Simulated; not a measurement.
# C₃H₉CuOSi: what the fields show

Input file:

```
crystal:
  periodic: [false, false, false]
  atoms:
    - {symbol: C, position_ang: [-0.888345, -0.426167, 1.453028]}
    - {symbol: Si, position_ang: [0.067065, 0.310493, 0.011843]}
    - {symbol: C, position_ang: [1.860813, -0.215726, 0.136845]}
    - {symbol: C, position_ang: [-0.663141, -0.378304, -1.577110]}
    - {symbol: O, position_ang: [0.026219, 1.936988, 0.034431]}
    - {symbol: Cu, position_ang: [-1.408741, 2.988819, -0.053086]}
    - {symbol: H, position_ang: [-0.812985, -1.517612, 1.470414]}
    - {symbol: H, position_ang: [-1.951607, -0.171796, 1.396190]}
    - {symbol: H, position_ang: [-0.505767, -0.048686, 2.405416]}
    - {symbol: H, position_ang: [2.439823, 0.184097, -0.699592]}
    - {symbol: H, position_ang: [1.957962, -1.305301, 0.126977]}
    - {symbol: H, position_ang: [2.309019, 0.156507, 1.061663]}
    - {symbol: H, position_ang: [-0.144914, 0.028025, -2.450169]}
    - {symbol: H, position_ang: [-0.583500, -1.468837, -1.617422]}
    - {symbol: H, position_ang: [-1.723701, -0.123301, -1.670026]}
basis:
  gaussian: {orbitals: def2-TZVPP}
hamiltonian: {xc: pbe0, dispersion: d4}
output: {orbitals: {seedname: orbitals}}
```

Launched as:

```sh
dft run in.yaml --threads 2 --pin off --events-out ev --progress --plain --max-ram 32768MiB --backend cuda --devices 0, --max-vram 18GiB
```

Geometry: PBE0-D4/def2-TZVP.

Level of theory: RKS PBE0-D4/def2-TZVPP.

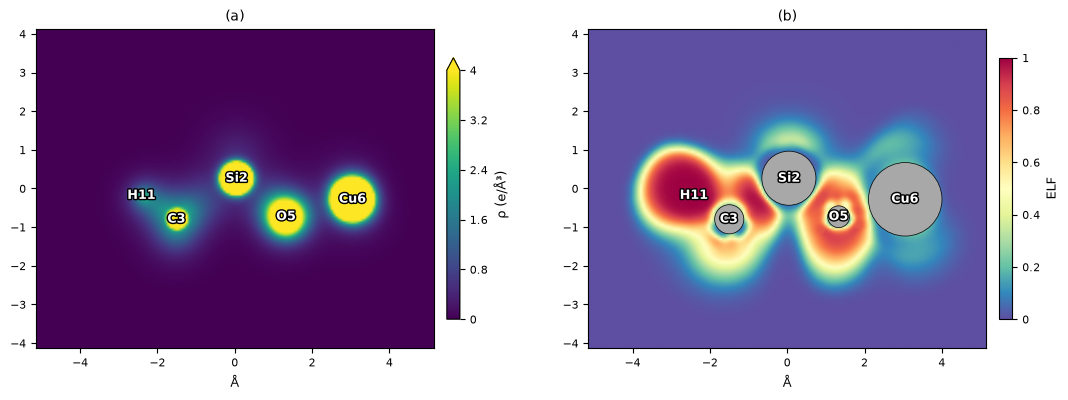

Figure 1. (a) electron density; (b) electron localisation function on the plane of atoms Si2, C3 and H11. Grey discs cover the atomic cores in the ELF map.

> Read the bonding off the picture.

The section cuts through Si, C, O, Cu and H sites. Si–O (1.63 Å): ρ is about 1.2 e/Å³ halfway; the ELF peaks at about 0.85 between the atoms, as expected for a short, strongly polar bond. Cu–O (1.78 Å): ρ at the midpoint is about 0.89 e/Å³; the ELF peaks at about 0.85 in the valence shell of O, 0.6 Å from its nucleus, and is about 0.20 at the midpoint. C–Si (1.87 Å): ρ is about 0.97 e/Å³ halfway; the ELF peaks at about 0.95 between the atoms (a shared electron pair). C–H (1.09 Å): the density is about 1.9 e/Å³ at the midpoint; the ELF climbs to about 1 towards the hydrogen, as it does in any bond to H (an ordinary covalent bond to hydrogen).

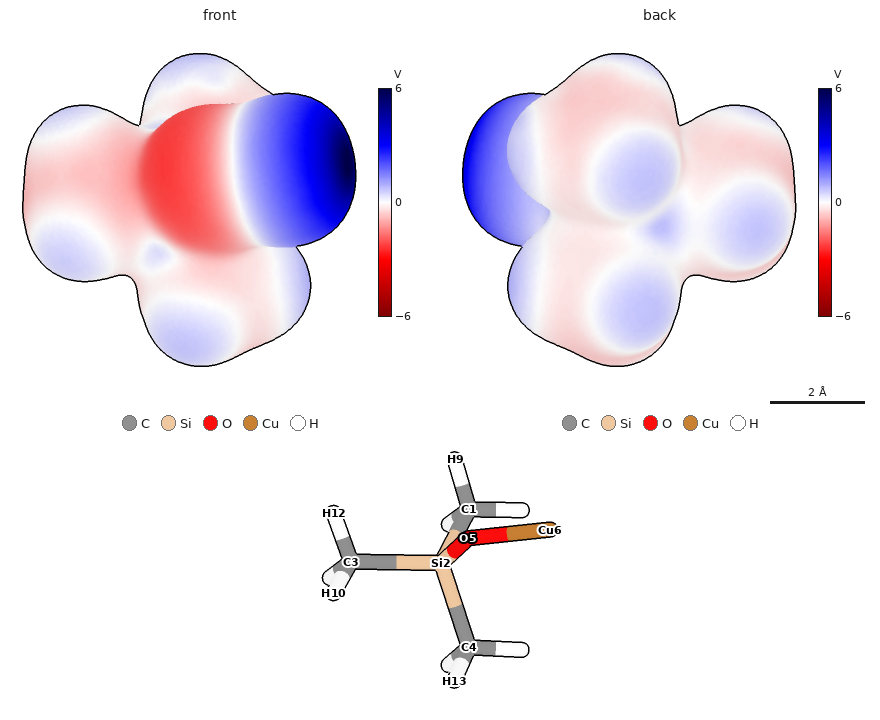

Figure 2. The molecular electrostatic potential painted on the density surface at 0.004 e/bohr³, seen from the front and from behind; red is negative and blue positive. The bare structure is drawn below in the same view.

> Which sites attract a positive test charge, and which a negative one?

A positive charge is drawn to the negative regions and a negative charge to the positive ones. The most negative region (about −2.3 V, or −53 kcal/mol for a unit charge) lies over O5, the most positive (about +5.6 V, or +129 kcal/mol for a unit charge) over Cu6. O5 is a likely acceptor of a hydrogen bond.

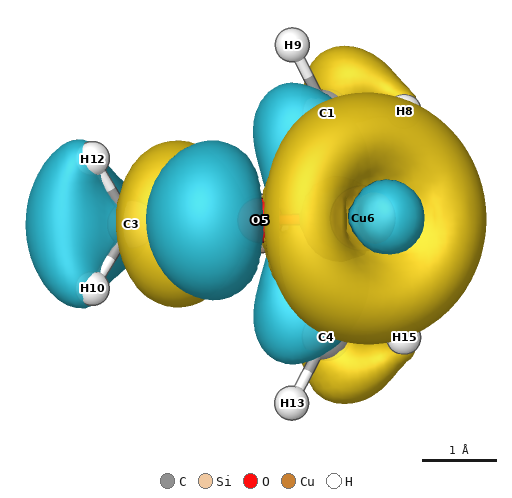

Figure 3. The HOMO−1 at ±0.06 Å⁻³ᐟ² (yellow and cyan are the two phases), seen at a tilt.

> Where does this orbital lie, and at what energy?

Its weight (Hirshfeld) is mainly on Cu6 (about 40 %), O5 (about 25 %), C3 (about 10 %) and Si2 (about 10 %). Its energy is −6.86 eV.

The PBE0-D4/def2-TZVPP single point behind this (15 atoms in its input) took 22 s (wall time) on one NVIDIA H100 GPU, with 2 threads of AMD EPYC 7R13. The host and GPU were shared, and the program was a development build.
